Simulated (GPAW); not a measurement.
# Ga chain with a Si atom bridging one bond: current against bias, fitted and tested on a withheld row

System: Ga chain with a Si atom bridging one bond, 12 Ga and 1 Si in the cell. Cell as run: a = 9.000, b = 9.000, c = 30.800 Å, angles 90.0, 90.0, 90.0°, 13 atoms. From the study “Ballistic transport through a Ga chain with a Si atom bridging one bond, from relaxation to T(E)”.

Method: GPAW LCAO, PAW setups; relaxation of the junction within the symmetry of its start, lead ends held; GPAW LCAO, PAW setups; Landauer transmission from Green's functions with principal layers (ASE), zero bias (GPAW 26.7.0). Settings shared by all rows: DZP basis, PBE, grid spacing 0.2 Å, smearing width 0.1 eV, energies (-2, 2, 0.025) eV, broadening 0.0001 eV, 1×1×3 SCF mesh, 15 k-points along the leads, period 7.65 Å, temperature 300 K. The leads kept an estimated spacing and the cell its length, so the junction may be under some tension or compression. The geometry comes from the orbital basis, which tends to overbind, and kept the symmetry of the start, so a structure of lower symmetry may lie lower. The currents use the zero-bias T(E) throughout, which holds only while the bias is small against the distance to the nearest feature.

Current through one cell, from the zero-bias transmission. not self-consistent under bias; the bias window is split evenly.

Results; the value marked ? is withheld:

| bias (V) | current (μA) |
| --- | --- |
| 0.1 | 9.2 |
| 0.2 | 18.2 |
| 0.5 | 41.1 |
| 1 | 65.9 |
| 1.5 | ? |
| 2 | 127.1 |

**Question.** Choose a law, fit it, and give the withheld current (bias = 1.5 V).

**Law.** With a transmission fixed at zero bias and a window split evenly, the current is odd in the bias: the first term is the conductance and the next ones follow the change of the transmission across the window. In symbols, I = c1 V + c3 V³ + c5 V⁵, with current in μA.

**Fit.** Least squares on 5 rows gives c1 = 89.932, c3 = -29.902 and c5 = 5.8267.

| bias (V) | computed | fit | computed − fit |
| --- | --- | --- | --- |
| 0.1 | 9.2 | 8.96 | 0.24 |
| 0.2 | 18.2 | 17.75 | 0.45 |
| 0.5 | 41.1 | 41.41 | -0.31 |
| 1 | 65.9 | 65.86 | 0.04 |
| 2 | 127.1 | 127.10 | 0.00 |

In this fit the linear term is a conductance of 1.16 G₀ (G₀ = 77.48 μS).

**Prediction.** At bias = 1.5 V the law predicts 78.23 μA. The computed value is 93.2 μA, 14.97 above the prediction (19.1 % of it). The row lies between fitted rows, so this is an interpolation. The miss is 56 times the rms residual of the fit, 0.27.

So the prediction fails: the law follows the fitted rows but not this one.

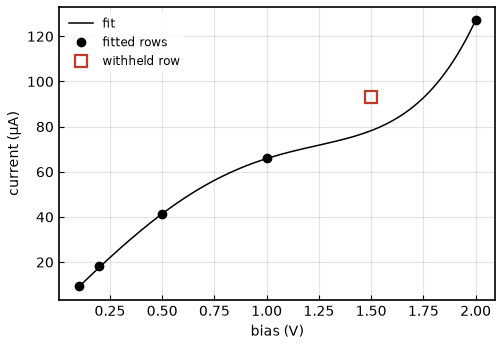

The rows, the fitted law and the withheld row.

The run (GPAW, transmission, PBE, LCAO, Ga12Si, 13 atoms, k-mesh 1×1×3, basis dzp, transverse mesh 1×1) took 47 s on 1 thread of Arm Neoverse V1, shared host.

[Hosts, paths, dates, database ids (printed as entryN), source tags and the programs' standing remarks are cut or masked in the printed files.]
